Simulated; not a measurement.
# ScAs (model cell, started as CsCl type): a soft mode frozen in, part 2 of 2

Aim: this structure of ScAs (model cell, started as CsCl type) is to be tested for unstable modes, and one is followed downhill.

DFT PBE, scalar-relativistic, plane waves, PAW; PAW set soft_1.

So far, highest frequency on the path or at a solved wavevector (cm⁻¹): step 2 (the dispersion) 202. Also lowest frequency on the path (cm⁻¹): step 2 -139.

The structure was built from a prototype and need not be the compound's stable phase.

### Step 6. Relaxation from the frozen mode

Starting from the lowest point found, all atoms and the cell are let go, so that strain and other modes of the same symmetry can join in.

The input, input.yaml:

```yaml
crystal:
  lattice:
    - [-3.3902362257, 0.0, 0.0]
    - [0.0, -3.3902362257, -3.3902362257]
    - [0.0, -3.3902362257, 3.3902362257]
  atoms:
    - { symbol: Sc, position: [0.0, 0.5, 0.5] }
    - { symbol: Sc, position: [0.0, 0.0, 0.0] }
    - { symbol: As, position: [0.4056112971, 0.0, 0.5] }
    - { symbol: As, position: [0.5943887029, 0.5, 0.0] }
kpoints:
  mp_grid: { grid: [12, 10, 10] }
hamiltonian:
  xc: pbe
  pseudopotentials: { kind: paw, paw: { folder: soft_1 } }
scf:
  occupations: { method: methfessel_paxton, width: 0.2 }
output:
  forces: true
  stress: true
  eigenvalues: true
relax:
  adjacent_minimum: "off"
  f_tol: 0.002
  max_steps: 120
  cell: { stress_tol: 0.03 }
```

Launch:

```sh
dft run input.yaml --threads 4 --pin off --max-ram 10240MiB --backend cpu --events-out ev --progress --plain --runs-dir out
```

Numbers of over 12 decimals in the logs are rounded to 6 here.

The log of the run:

```text
[...]
Crystal: 4 atoms, lattice volume = 77.933 Å³
Basis set: ecut = 420 eV, 1519 PW (Γ), exchange–correlation on 48×72×72 points (8 copies of the dense FFT grid, shifted against one another)
Bands: 32, of which v1, the nominal top of the filled ones, is band 26 counted from 1 (25 counted from 0)
Symmetry: 16 space group operations
[...]
k-points: 147 of 1200
[...]
SCF iter   1: F=—  HF=-13988.283507 eV  |F-HF|=—  |Δ(HF+E_count)|=         —  Δρ=4.79e-2  dr2=2.88e0  ethr=3.10e-3  ⟨swp⟩=5.0  Hψ=15247  notcnv=0
[...]
SCF iter   8: F=-13987.648383 eV  HF=-13987.648383 eV  |F-HF|=1.53e-8  |Δ(HF+E_count)|=   1.58e-7  S|Δr|=    0.00e0  Δρ=9.14e-6  dr2=4.29e-8  ethr=1.92e-10  ⟨swp⟩=6.4  Hψ=20572  notcnv=0
SCF 1 converged in 8 iterations: F = -13987.648383 eV  dr2 = 4.29e-8
[...]
relax step   1: F+E_penalty+E_count = -13987.64838305 eV  Δ(F+E_penalty+E_count) = +0.000e0 eV  max|allowed force component| = 1.228e-1 eV/Å  Δτ_max = 0.0000 Å  P = +2.388 GPa  Ω = 77.933 Å³  (8 SCF iters, dr2 threshold 1.00e-7 eV, accepted)
Crystal: 4 atoms, lattice volume = 85.299 Å³
Basis set: ecut = 420 eV, 1671 PW (Γ), exchange–correlation on 48×72×72 points (8 copies of the dense FFT grid, shifted against one another)
[...]
SCF iter   7: F=-13987.668705 eV  HF=-13987.668705 eV  |F-HF|=8.33e-9  |Δ(HF+E_count)|=   6.07e-7  S|Δr|=    0.00e0  Δρ=8.74e-6  dr2=7.39e-8  ethr=7.69e-10  ⟨swp⟩=6.7  Hψ=23768  notcnv=0
[...]
SCF 2 converged in 7 iterations: F = -13987.668705 eV  dr2 = 7.39e-8
relax step   2: F+E_penalty+E_count = -13987.66870535 eV  Δ(F+E_penalty+E_count) = -2.032e-2 eV  max|allowed force component| = 2.143e-1 eV/Å  Δτ_max = 0.1393 Å  P = -3.703 GPa  Ω = 85.299 Å³  energy of the carried Pulay correction = -7.109e-4 eV  (7 SCF iters, dr2 threshold 4.00e-7 eV, accepted)
Crystal: 4 atoms, lattice volume = 82.000 Å³
Basis set: ecut = 420 eV, 1583 PW (Γ), exchange–correlation on 48×72×72 points (8 copies of the dense FFT grid, shifted against one another)
[...]
SCF iter   6: F=-13987.730282 eV  HF=-13987.730282 eV  |F-HF|=9.16e-8  |Δ(HF+E_count)|=   1.42e-6  S|Δr|=    0.00e0  Δρ=2.25e-5  dr2=3.20e-7  ethr=7.69e-10  ⟨swp⟩=5.8  Hψ=26831  notcnv=0
[...]
SCF 3 converged in 6 iterations: F = -13987.730282 eV  dr2 = 3.20e-7
relax step   3: F+E_penalty+E_count = -13987.73028188 eV  Δ(F+E_penalty+E_count) = -6.158e-2 eV  max|allowed force component| = 1.133e-1 eV/Å  Δτ_max = 0.0037 Å  P = -1.429 GPa  Ω = 82.000 Å³  energy of the carried Pulay correction = -4.007e-4 eV  (6 SCF iters, dr2 threshold 4.00e-7 eV, accepted)
[...]
relax step   4: F+E_penalty+E_count = -13987.74887662 eV  Δ(F+E_penalty+E_count) = -1.859e-2 eV  max|allowed force component| = 1.020e-1 eV/Å  Δτ_max = 0.0346 Å  P = +0.590 GPa  Ω = 79.267 Å³  energy of the carried Pulay correction = -1.337e-4 eV  (8 SCF iters, dr2 threshold 4.00e-7 eV, accepted)
[...]
relax step   5: F+E_penalty+E_count = -13987.75468592 eV  Δ(F+E_penalty+E_count) = -5.809e-3 eV  max|allowed force component| = 6.029e-3 eV/Å  Δτ_max = 0.0232 Å  P = +0.032 GPa  Ω = 79.957 Å³  energy of the carried Pulay correction = -2.020e-4 eV  (6 SCF iters, dr2 threshold 4.00e-7 eV, accepted)
[...]
relax step   6: F+E_penalty+E_count = -13987.75509836 eV  Δ(F+E_penalty+E_count) = -4.124e-4 eV  max|allowed force component| = 1.546e-2 eV/Å  Δτ_max = 0.0000 Å  P = +0.078 GPa  Ω = 79.819 Å³  energy of the carried Pulay correction = -1.884e-4 eV  (6 SCF iters, dr2 threshold 1.55e-7 eV, accepted)
[...]
relax step   7: F+E_penalty+E_count = -13987.75522280 eV  Δ(F+E_penalty+E_count) = -1.244e-4 eV  max|allowed force component| = 5.960e-3 eV/Å  Δτ_max = 0.0117 Å  P = +0.014 GPa  Ω = 79.692 Å³  energy of the carried Pulay correction = -1.758e-4 eV  (6 SCF iters, dr2 threshold 3.19e-8 eV, accepted)
[...]
relax step   8: F+E_penalty+E_count = -13987.75524159 eV  Δ(F+E_penalty+E_count) = -1.880e-5 eV  max|allowed force component| = 5.834e-4 eV/Å  Δτ_max = 0.0033 Å  P = +0.006 GPa  Ω = 79.749 Å³  energy of the carried Pulay correction = -1.814e-4 eV  (6 SCF iters, dr2 threshold 2.22e-9 eV, accepted)
[...]
SCF iter   6: F=-13987.755743 eV  HF=-13987.755743 eV  |F-HF|=7.28e-12  |Δ(HF+E_count)|=  7.28e-11  S|Δr|=    0.00e0  Δρ=8.00e-8  dr2=4.77e-12  ethr=1.00e-12  ⟨swp⟩=5.0  Hψ=19403  notcnv=0
SCF 9 converged in 6 iterations: F = -13987.755743 eV  dr2 = 4.77e-12
relax step   9: F+E_penalty+E_count = -13987.75574330 eV  Δ(F+E_penalty+E_count) = -5.017e-4 eV  max|allowed force component| = 4.436e-4 eV/Å  Δτ_max = 0.0000 Å  P = +0.016 GPa  Ω = 79.749 Å³  stress off target by 2.36e-2 GPa  SCF on the basis re-selected at this cell (its energy is not comparable with the rows above)  (6 SCF iters)
basis re-selected at this cell: Δ(F+E_penalty+E_count) = -5.017e-4 eV, ΔP = +0.010 GPa vs the last step (what re-selecting the basis moved, of the pressure what is left beyond the Pulay correction that the steps carried, after the strain that the cell walked since its last selection, with what the two solves' SCF thresholds leave and, on support functions, any second-order correction that the steps lacked; it is no m [...]
SCF converged after 6 iterations
[...]
Free energy (F): -13987.755743 eV
[...]
Internal energy: -13987.756807 eV  (E = F + TS)
E sigma→0 (E₀):  -13987.756009 eV
Entropy (-TS):   0.001064 eV (0.266 meV/atom)
Fermi energy:    11.579184 eV
[...]
--- Forces (eV/Å), atoms counted from 1 ---
  atom   1  Sc    -0.00000000     0.00000000    -0.00000000
  atom   2  Sc     0.00000000    -0.00000000     0.00000000
  atom   3  As     0.00044359     0.00000000    -0.00000000
  atom   4  As    -0.00044359    -0.00000000     0.00000000
  max |Σ_I F_I| component: 5.42e-18 eV/Å
--- Stress (GPa, compression-positive) ---
        0.001704       0.000000       0.000000
        0.000000       0.023611      -0.000000
        0.000000      -0.000000       0.023611
  P = ⅓ Tr σ = 0.0163 GPa (0.163 kbar)
--- Band table (eV; the first three rows and the last of 147) ---
  k-point 0: bands = [... 22 lower, 10.4798, 10.7104, 10.8511, 10.9159, 10.9159, 13.2114, 13.5635, 13.9210, ... 2 higher]
  k-point 1: bands = [... 22 lower, 10.2383, 10.2967, 10.8304, 10.9191, 11.4916, 13.1981, 13.5232, 13.8214, ... 2 higher]
  k-point 2: bands = [... 22 lower, 9.6318, 9.7533, 10.9992, 11.0949, 12.0904, 13.1339, 13.3864, 13.7724, ... 2 higher]
  k-point 146: bands = [... 22 lower, 8.4693, 8.4693, 9.8400, 9.8400, 12.6848, 12.6848, 12.7673, 12.7673, ... 2 higher]
--- Relaxed structure (8 steps of the walk, 8 accepted, 1 SCFs on fresh bases) ---
  F+E_penalty+E_count = -13987.75574330 eV   max|allowed force component| = 4.436e-4 eV/Å   (the final SCF, on the basis selected at the relaxed cell)
  cell:  # Å, volume = 79.7488 Å³
    - [-3.187063, 0, 0]
    - [0, -3.537135, -3.537135]
    - [0, -3.537135, 3.537135]
  atoms:
    - { symbol: Sc, position: [1.9213066378702438e-19, 0.500000, 0.500000] }
    - { symbol: Sc, position: [1.9213066378702426e-19, 0, 0] }
    - { symbol: As, position: [0.364720, 0.0, 0.500000] }
    - { symbol: As, position: [0.635280, 0.500000, 0.0] }
```

It took 43 s on 4 threads of Arm Neoverse V2, shared host; peak memory 0.61 GiB.

The steps of the relaxation:

```tsv
step	energy less that of the first step (eV)	largest force component (eV/Å)	pressure (GPa)	volume (Å³)
1	0.0000	0.1228	2.39	77.93
2	-0.0203	0.2143	-3.70	85.30
3	-0.0819	0.1133	-1.43	82.00
4	-0.1005	0.1020	0.59	79.27
5	-0.1063	0.0060	0.03	79.96
6	-0.1067	0.0155	0.08	79.82
7	-0.1068	0.0060	0.01	79.69
8	-0.1069	0.0006	0.01	79.75
9*	-0.1074	0.0004	0.02	79.75
```

Relaxation steps marked * repeat the geometry before them on a plane-wave basis chosen anew for their cell, so energy and pressure can jump there.

The run keeps the 16 symmetry operations that it works with, so distortions that break them were not tested.

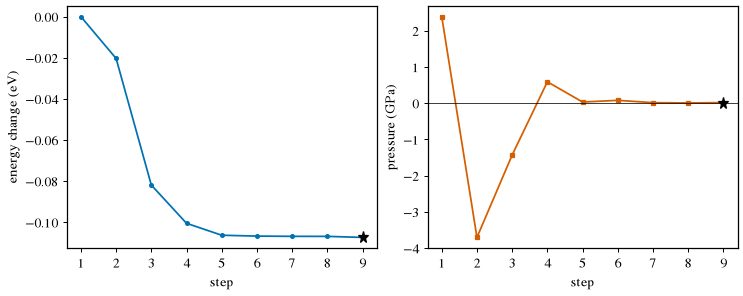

Energy and pressure along the relaxation. Stars mark steps on a basis chosen anew.

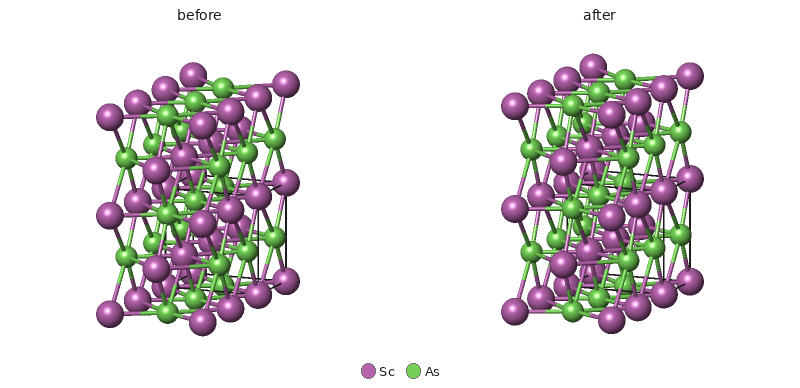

The structure before and after the relaxation, drawn at the same scale.

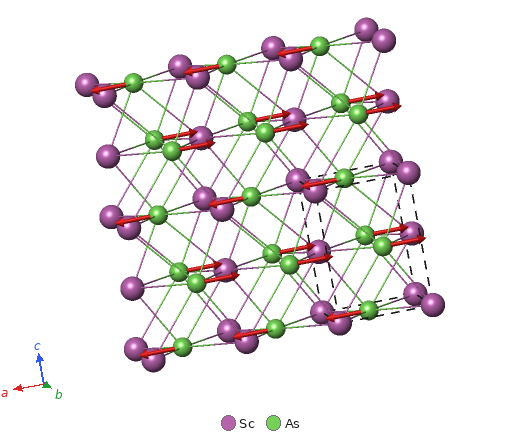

Displacements in the relaxation, exaggerated, measured against the changing cell; the longest in the cell stands for 0.13 Å. 3×1×2 cells are drawn. Some periodic images of atoms are drawn too.

```tsv
cell as run	before	after	change
a (Å)	3.390	3.187	-6.0 %
b (Å)	4.795	5.002	+4.3 %
c (Å)	4.795	5.002	+4.3 %
volume (Å³/atom)	19.48	19.94	+2.3 %
```

The atoms that moved most (Å, as changes of fractional coordinates times the final cell):

```tsv
atom	dx	dy	dz	length
As4	-0.130	0.000	0.000	0.130
As3	0.130	0.000	0.000	0.130
```

The relaxed structure:

```xyz
4
Lattice="-3.1871 0.0000 0.0000 0.0000 -3.5371 -3.5371 0.0000 -3.5371 3.5371" Properties=species:S:1:pos:R:3 pbc="T T T"
Sc    0.0000   -3.5371    0.0000
Sc    0.0000    0.0000    0.0000
As   -1.1624   -1.7686    1.7686
As   -2.0247   -1.7686   -1.7686
```

This step gave:

```
pressure        : 0.01631 GPa
volume per atom : 19.94 Å³
```

The distorted start has space group P4/nmm; the relaxation ends in P4/nmm.

### Step 7. The new phase in its own primitive cell

The relaxed structure is symmetrised, reduced to its primitive cell and relaxed tightly, as its phonons need.

input.yaml, the sections that differ from step 6:

```yaml
crystal:
  lattice:
    - [5.0022643428, 0.0, 0.0]
    - [0.0, 5.0022643428, 0.0]
    - [0.0, 0.0, 3.1870631959]
  atoms:
    - { symbol: Sc, position: [0.5, 0.5, 0.0] }
    - { symbol: Sc, position: [0.0, 0.0, 0.0] }
    - { symbol: As, position: [0.0, 0.5, 0.3647201309] }
    - { symbol: As, position: [0.5, 0.0, 0.6352798691] }
kpoints:
  mp_grid: { grid: [8, 8, 14] }
relax:
  adjacent_minimum: "off"
  f_tol: 0.001
  max_steps: 60
  cell: { stress_tol: 0.01 }
# hamiltonian, scf, output: as in step 6
```

The log of the run:

```text
[...]
Crystal: 4 atoms, lattice volume = 79.749 Å³
Basis set: ecut = 420 eV, 1551 PW (Γ), exchange–correlation on 72×72×48 points (8 copies of the dense FFT grid, shifted against one another)
Bands: 32, of which v1, the nominal top of the filled ones, is band 26 counted from 1 (25 counted from 0)
Symmetry: 16 space group operations
[...]
k-points: 120 of 896
[...]
--- Relaxed structure (5 steps of the walk, 5 accepted, 1 SCFs on fresh bases) ---
[...]
cell:  # Å, volume = 79.4021 Å³
    - [5.014745, 0, 0.0]
    - [0, 5.014745, 0.0]
    - [0.0, 0.0, 3.157435]
  atoms:
    - { symbol: Sc, position: [0.5, 0.5, 0] }
    - { symbol: Sc, position: [0, 0, 0] }
    - { symbol: As, position: [0, 0.5, 0.365601] }
    - { symbol: As, position: [0.5, 0, 0.634399] }
[key lines of the parts left out:]
SCF converged after 6 iterations
Free energy (F): -13987.750129 eV
Fermi energy:    11.691793 eV
P = ⅓ Tr σ = -0.0012 GPa (-0.012 kbar)
```

The job ended after 23 s (4 threads; peak memory 0.58 GiB; 87 s of CPU time).

The steps of the relaxation:

```tsv
step	energy less that of the first step (eV)	largest force component (eV/Å)	pressure (GPa)	volume (Å³)
1	0.0000	0.0079	-0.09	79.75
2	-0.0008	0.0100	0.06	79.49
3	-0.0009	0.0035	-0.01	79.43
4	-0.0009	0.0004	0.04	79.35
5	-0.0009	0.0001	0.00	79.40
6*	-0.0009	0.0001	0.00	79.40
```

Relaxation steps marked * repeat the geometry before them on a plane-wave basis chosen anew for their cell, so energy and pressure can jump there.

Forces are held to the 16 operations that the run works with; a distortion that breaks them can't arise in this run.

```tsv
conventional cell, symmetrised	before	after	change
a (Å)	5.002	5.015	+0.2 %
b (Å)	5.002	5.015	+0.2 %
c (Å)	3.187	3.157	-0.9 %
volume (Å³/atom)	19.94	19.85	-0.4 %
```

The relaxed structure:

```xyz
4
Lattice="5.0147 0.0000 0.0000 0.0000 5.0147 0.0000 0.0000 0.0000 3.1574" Properties=species:S:1:pos:R:3 pbc="T T T"
Sc    2.5074    2.5074    0.0000
Sc    0.0000    0.0000    0.0000
As    0.0000    2.5074    1.1544
As    2.5074    0.0000    2.0031
```

Numbers from this step:

```
pressure        : -0.001177 GPa
volume per atom : 19.85 Å³
```

The largest force component left is 0.10 meV/Å and the pressure is -0.001 GPa, within the tolerances set. The cell now holds 19.85 Å³/atom.

### Step 8. Modes of the new phase, k-mesh 8×8×14

A relaxed structure may still be a saddle point, so its zone-centre modes are computed. No field response is asked, since the mesh shows no gap.

input.yaml, the sections that differ from step 7:

```yaml
crystal:
  lattice:
    - [5.0147448121, 0.0, 0.0]
    - [0.0, 5.0147448121, 0.0]
    - [0.0, 0.0, 3.1574354492]
  atoms:
    - { symbol: Sc, position: [0.5, 0.5, 0.0] }
    - { symbol: Sc, position: [0.0, 0.0, 0.0] }
    - { symbol: As, position: [0.0, 0.5, 0.3656012405] }
    - { symbol: As, position: [0.5, 0.0, 0.6343987595] }
output:
  eigenvalues: true
phonons:
  method: dfpt
# kpoints, hamiltonian, scf: as in step 7
# relax: removed
```

The log of the run:

```text
zone centre: on kpoints.mp_grid the ground state, and the responses unless they are solved on pairs of k-points, stand on 200 of the mesh's 896 k-points, reduced under 4 symmetry operations, with k and −k counted as one. Each operation leaves every solved displacement unchanged or reverses it
[...]
Crystal: 4 atoms, lattice volume = 79.402 Å³
Basis set: ecut = 420 eV, 1543 PW (Γ), exchange–correlation on 72×72×48 points (8 copies of the dense FFT grid, shifted against one another)
Bands: 32, of which v1, the nominal top of the filled ones, is band 26 counted from 1 (25 counted from 0)
Symmetry: 16 space group operations
k-points: 200 of 896 (irreducible under 4 space group operations, time reversal used)
[...]
SCF iter   1: F=—  HF=-13988.641270 eV  |F-HF|=—  |Δ(HF+E_count)|=         —  Δρ=5.40e-2  dr2=3.91e0  ethr=3.10e-3  ⟨swp⟩=5.1  Hψ=20888  notcnv=0
[...]
SCF iter  12: F=-13987.750129 eV  HF=-13987.750129 eV  |F-HF|=0.00e0  |Δ(HF+E_count)|=  3.64e-12  S|Δr|=    0.00e0  Δρ=6.40e-8  dr2=1.94e-12  ethr=1.00e-12  ⟨swp⟩=6.6  Hψ=27419  notcnv=0
[...]
SCF 1 converged in 12 iterations: F = -13987.750129 eV  dr2 = 1.94e-12
[...]
DFPT response loops at Γ: preconditioner auto → Kerker (q_TF=auto, 2.542 Å⁻¹) (partly filled bands, converged f_vac=0.000); β = 1.00, the filter's whole step (`scf.mixing.beta` (0.50) is not read by the response loops under this deck's `scf.mixing.preconditioner`; to damp them name `kerker` or `kerker_dos`, under which they read `scf.mixing.beta`, and type it under 1.00, their step now; both keys bind the ground state too); Broyden in place of MSR1
SCF converged after 12 iterations
[...]
Free energy (F): -13987.750129 eV
[...]
Internal energy: -13987.752385 eV  (E = F + TS)
E sigma→0 (E₀):  -13987.750693 eV
Entropy (-TS):   0.002256 eV (0.564 meV/atom)
Fermi energy:    11.691793 eV
[...]
--- Band table (eV; the first three rows and the last of 200) ---
  k-point 0: bands = [... 22 lower, 10.5857, 10.7670, 10.9054, 10.9461, 10.9461, 13.3879, 13.6217, 14.0389, ... 2 higher]
  k-point 1: bands = [... 22 lower, 10.5020, 10.8937, 10.9230, 10.9230, 10.9469, 12.9254, 13.6363, 13.9110, ... 2 higher]
  k-point 2: bands = [... 22 lower, 10.0811, 10.8556, 10.8556, 11.0671, 11.2662, 11.8887, 13.2795, 13.6780, ... 2 higher]
  k-point 199: bands = [... 22 lower, 8.5685, 8.5685, 9.9354, 9.9354, 12.7360, 12.7360, 12.8449, 12.8449, ... 2 higher]
--- Phonons (Γ-DFPT): 4 representative perturbations + reference, on 200 of 896 k-points (Σ response iterations 12) ---
  k mesh reduced under 4 symmetry operations, with k and −k counted as one. Each operation leaves every solved displacement unchanged or reverses it
  ASR residual: 1.174e-5 → 0.000e0 eV/Å²; symmetrization residual: 1.031e-6 eV/Å²
  ASR residual per site (eV/Å²): 1.17e-5 1.17e-5 7.30e-6 7.30e-6
  Γ frequencies (cm⁻¹): 0.00 0.00 0.00 42.50 93.74 111.43 111.43 136.43 190.56 190.56 222.63 222.63
  non-analytic LO–TO correction: not included (Born effective charges unavailable; polar crystals: no LO–TO splitting at Γ)
```

Wall time 58 s (4 threads); peak memory 2 GiB.

This step gave:

```yaml
sum_rule_residual_before_enforcement: 1.17e-5 eV/Å²
point_group: 4/mmm
highest_optical_mode_at_the_zone_centre_no_lo_to_term: 222.6 cm⁻¹
lowest_optical_zone_centre_mode: 42.5 cm⁻¹
```

Patterns of degenerate modes are one choice out of their space. The modes at Γ (shares of kinetic energy by element, %):

```tsv
mode	frequency (cm⁻¹)	symmetry	Sc %	As %
1	0.0	acoustic	38	62
2	0.0	acoustic	37	63
3	0.0	acoustic	38	62
4	42.5	B1g	100	0
5	93.7	A1g	0	100
6	111.4	Eg	27	73
7	111.4	Eg	27	73
8	136.4	A2u	62	38
9	190.6	Eu	62	38
10	190.6	Eu	62	38
11	222.6	Eg	73	27
12	222.6	Eg	73	27
```

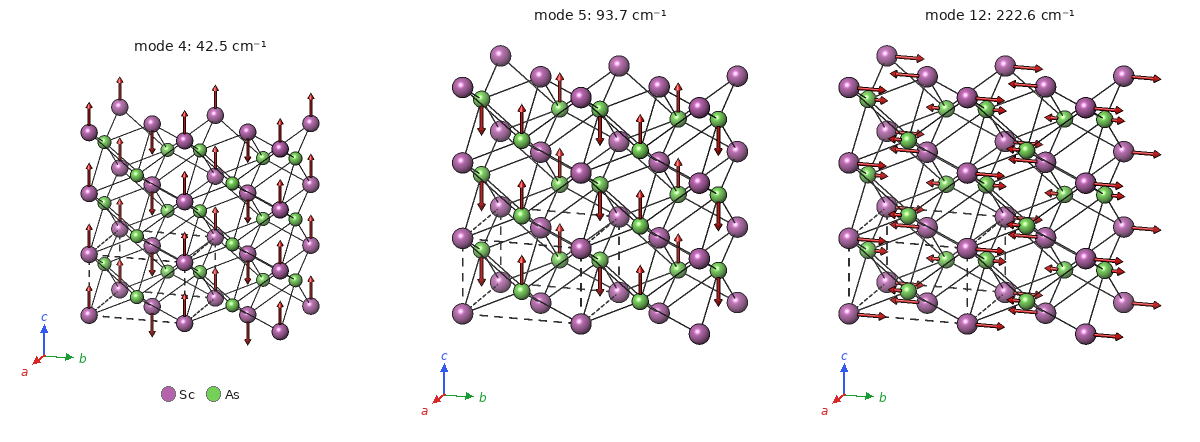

Displacement patterns of modes 4, 5 and 12 at Γ; arrows are exaggerated. 1×2×3 cells are drawn. Some periodic images of atoms are drawn too.

Before it was imposed, the acoustic sum rule was missed by 1.2e-5 eV/Å². Small misses are needed for a sound result but don't prove that mesh and cutoff are converged. The lowest optical mode is real, 42.5 cm⁻¹.

### Step 9. The phases reached

The phases reached along the modes that were followed are set side by side.

Energies are those of the first relaxation, on the mesh of the frozen mode; space group, volume and gap are those of the last relaxation. Phases, by row:

```tsv
mode frozen in	space group	energy from parent (meV/atom)	volume (Å³/atom)	gap on mesh (eV)	lowest zone-centre optical mode (cm⁻¹)	largest shift (Å)
parent	Pm-3m	0	19.48	0	–	–
q = (0, 0, -0.5), 139i cm⁻¹	P6_3/mmc	-319.6	20.51	0	163.2	1.154
q = (0, 0, -0.5), 139i cm⁻¹	Pmma	-58.12	19.81	0	-38.8	0.439
q = (0, 0, -0.5), 139i cm⁻¹	P6_3/mmc	-319.6	20.51	0	163.2	1.154
q = (0, -0.5, -0.5), 139i cm⁻¹	P4/nmm	-68.29	19.85	0	42.5	0.431
```

### Step 10. Summary of results

```
unstable mode of the parent                                                      : q = (0, -0.5, -0.5), 139i cm⁻¹
depth at the lowest point sampled                                                : 41.7 meV/atom
largest atomic shift at that point                                               : 0.32 Å
space group reached (within 0.01 Å)                                              : P4/nmm
energy gained over the parent (first relaxation, on the mesh of the frozen mode) : 68.3 meV/atom
volume per atom, phase reached                                                   : 19.9 Å³
lowest optical zone-centre mode, phase reached                                   : 42.5 cm⁻¹
highest optical mode at the zone centre (no LO-TO term), phase reached           : 223 cm⁻¹
```

What this shows: Along this mode the structure falls into P4/nmm, 68.3 meV/atom below the parent. At the parent's cell the well is 41.71 meV/atom deep on the steps tried, with its lowest point at a shift of 0.32 Å. Relaxing atoms and cell changes the gain by +26.58 meV/atom against the lowest step (energies at zero smearing). The new phase has no imaginary mode at the zone centre of its cell; other wavevectors were not checked. Of the 4 patterns followed to their end from this parent, this one ends 251 meV/atom above the lowest, P6_3/mmc. Each path keeps the symmetry of its pattern, so a lower phase may lie along a pattern not tried. With no gap, or one that is small against the smearing, the frequencies hang on the k mesh and the smearing, most of all near Kohn anomalies. The starting cell was built on a prototype and not taken from a measurement, so the phase need not exist.

[Logs are printed without paths, hosts, clocks, repeated set-up lines and the standing remarks that a program may print on its own settings, such as how far it seeks lower states.]

[Hosts, paths, dates, database ids (printed as entryN), source tags and the programs' standing remarks are cut or masked in the printed files.]
